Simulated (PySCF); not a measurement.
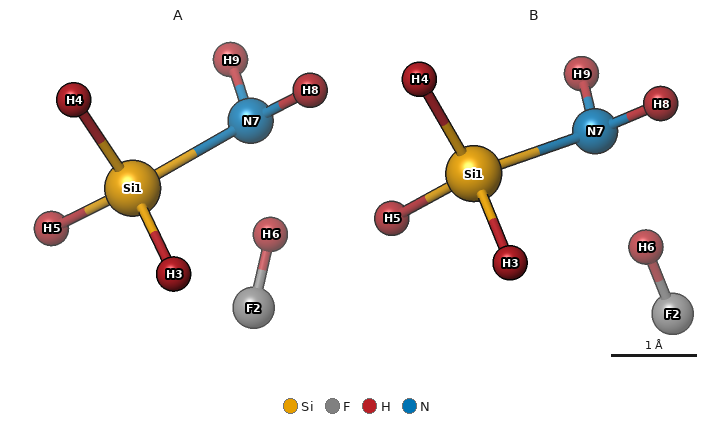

Two geometries of SiNH6F (started from a transition state, displaced along its imaginary mode), drawn at one scale. One is the start of a relaxation, the other its converged end. A ball-and-stick model, seen at a tilt.

The calculation used PySCF 2.14.0, RKS PBE0-D4/def2-TZVP, density fitting. 

Which geometry has the lower energy?

Structure B is the relaxed one. Over 18 geometry steps the energy falls by 0.637 eV. The atom that moves furthest after the best rigid fit is F2 (0.93 Å). By element the largest moves are F 0.93 Å, H 0.34 Å, Si 0.30 Å, N 0.19 Å. Near-neighbour distances that change, for instance: Si1–F2 2.445 → 3.569 Å, Si1–H6 2.156 → 2.776 Å, H6–N7 1.459 → 1.690 Å, F2–H6 0.890 → 0.955 Å. Among the angles between lasting bonds that change: H4–Si1–N7 106.4° → 113.3°, H3–Si1–H5 116.7° → 111.5°, H3–Si1–N7 109.8° → 107.0°.

Time and hardware: the PBE0-D4/def2-TZVP run behind this (9 atoms in its input) needed 1.9 min on 4 threads of Arm Neoverse V2. The host was shared, so the time is rough.
